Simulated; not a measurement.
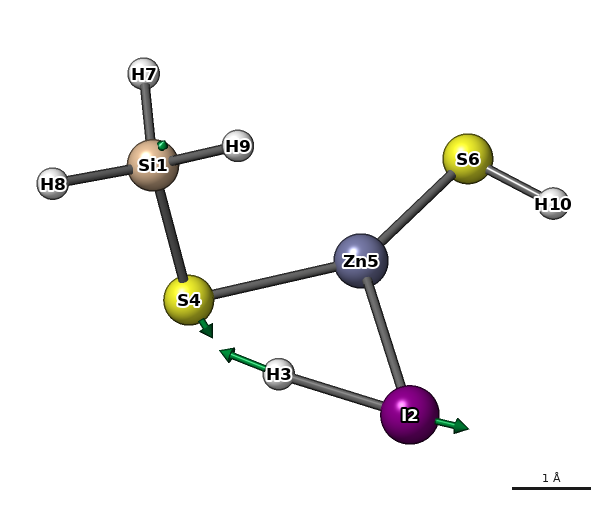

Arrows show the forces on the atoms, 1 Å of arrow for 1 eV/Å; forces under a tenth of the largest aren't drawn. Level of theory: PBE0-D4/def2-SVP.

> On which atom is the force largest, and how large is it?

On H3: 0.67 eV/Å.

> Along which bond is the force strongest?

I2–H3, now 1.789 Å: the forces push its atoms apart, so a first step downhill lengthens it.

List the force components in the frame of the picture (x right, y up, z towards the viewer), in eV/Å.

```json
{"atom": "Si1", "Fx": "0.05", "Fy": "0.11", "Fz": "0.09"}
{"atom": "I2", "Fx": "0.44", "Fy": "−0.11", "Fz": "0.09"}
{"atom": "H3", "Fx": "−0.60", "Fy": "0.24", "Fz": "−0.18"}
{"atom": "S4", "Fx": "0.16", "Fy": "−0.25", "Fz": "−0.02"}
{"atom": "Zn5", "Fx": "−0.02", "Fy": "0.00", "Fz": "0.02"}
{"atom": "S6", "Fx": "−0.01", "Fy": "0.02", "Fz": "−0.03"}
{"atom": "H7", "Fx": "0.00", "Fy": "0.01", "Fz": "0.01"}
{"atom": "H8", "Fx": "0.00", "Fy": "−0.01", "Fz": "−0.01"}
{"atom": "H9", "Fx": "−0.01", "Fy": "0.00", "Fz": "0.00"}
{"atom": "H10", "Fx": "0.00", "Fy": "−0.01", "Fz": "0.01"}
```

Run time: the PBE0-D4/def2-SVP run behind this (10 atoms in its input) took 2.1 min on 4 threads of AMD EPYC 7R13. Command: `dft run in.yaml --threads 4 --pin off --events-out ev --progress --plain --max-ram 41984MiB --backend cpu`. The host was shared, and the program was a development build.
